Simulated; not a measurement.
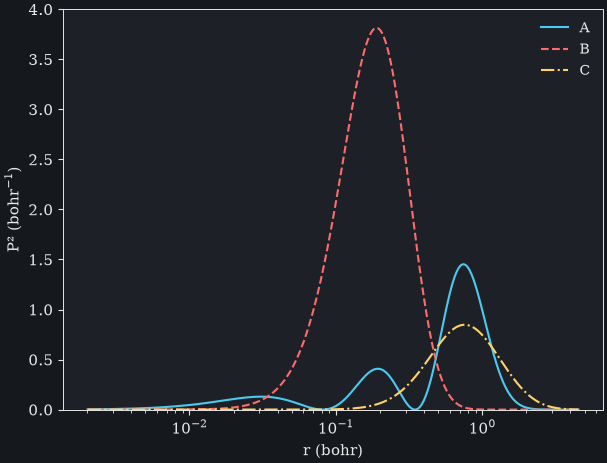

The manganese ion Mn²⁺ in the configuration [Ar] 3d5 (high spin). Theory: non-relativistic Kohn-Sham, PBE, spin-polarised, spherical densities, point nucleus (computed with the in-house radial solver).

```
Z 25
configuration [Ar] 3d5
relativity non-relativistic
functional pbe,pbe
spin polarised
nucleus point
```

The plot shows the radial probability densities P² of 2p up, 3s up and 3d up.

Q: Which curve belongs to which orbital?

Answer: A is 3s up; B is 2p up; C is 3d up. 2p up: outer maximum at 0.190 bohr, ⟨r⟩ = 0.249 bohr, 0 nodes, eigenvalue −645.4 eV; 3s up: outer maximum at 0.744 bohr, ⟨r⟩ = 0.860 bohr, 2 nodes, eigenvalue −103.6 eV; 3d up: outer maximum at 0.757 bohr, ⟨r⟩ = 1.13 bohr, 0 nodes, eigenvalue −26.0 eV.

Time and hardware: the run behind this took 0.16 s of wall time on one thread (processor not recorded).
